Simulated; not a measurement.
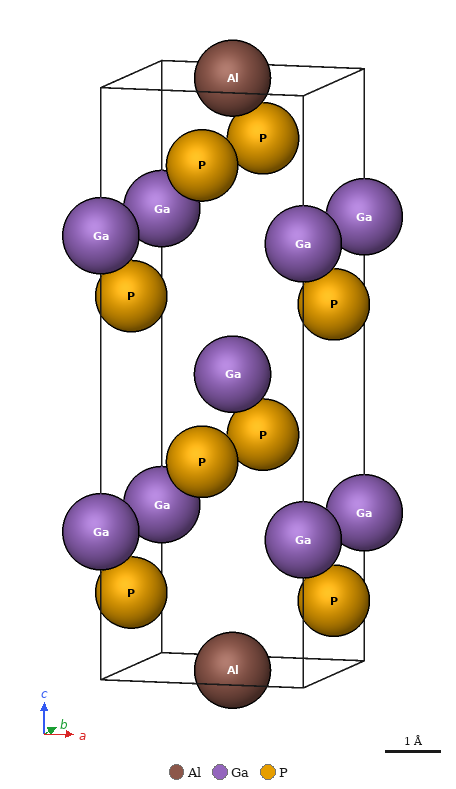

Spheres-only representation of a periodic structure, projected slightly off an axis. Atoms at the boundary of the simulation cell (the box) are drawn once for each face, edge or corner they touch.

```
CELL_PARAMETERS angstrom
3.89556 0.00000 0.00000
0.00000 3.89556 0.00000
0.00000 0.00000 11.00713
ATOMIC_POSITIONS crystal
Al 0.50000 0.50000 0.00000
Ga 0.00000 0.00000 0.74997
Ga 0.50000 0.50000 0.50000
Ga 0.00000 0.00000 0.25003
P 0.50000 0.00000 0.37505
P 0.00000 0.50000 0.12444
P 0.50000 0.00000 0.87556
P 0.00000 0.50000 0.62495
```

The calculation used DFT PBE, scalar-relativistic, plane waves, PAW, with plane-wave cutoff 420 eV, k-mesh 8×8×4, Gaussian smearing of 0.02 eV, no spin polarisation.

What does a Bader analysis give?

Answer. Al +2.09 e; Ga +0.84 e; P -1.47 to -0.84 e.

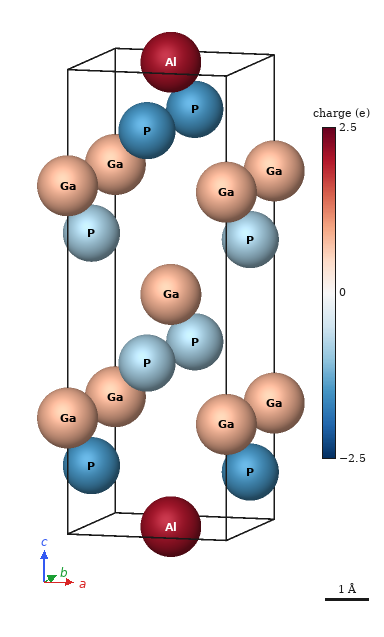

The atoms coloured by those charges.

It goes back to a structure type filled with these elements by a generator (whether the compound takes this form wasn't checked). Earlier steps of the study, as a rule a relaxation of our own, may have changed the cell and positions, so they can lie some per cent off the listed ones. It went into a calculation with the program.

Run time: the PBE single point behind this (8 atoms in its input) took 8.4 min (wall time) on one thread of Intel Xeon at 2.5 GHz (Skylake/Cascade Lake), with a peak memory of 0.87 GiB. The command was `dft run input.yaml --threads 1 --pin off --max-ram 2560MiB --backend cpu --events-out ev --progress --plain --runs-dir out`. The host was shared with other jobs. The program was a development build.
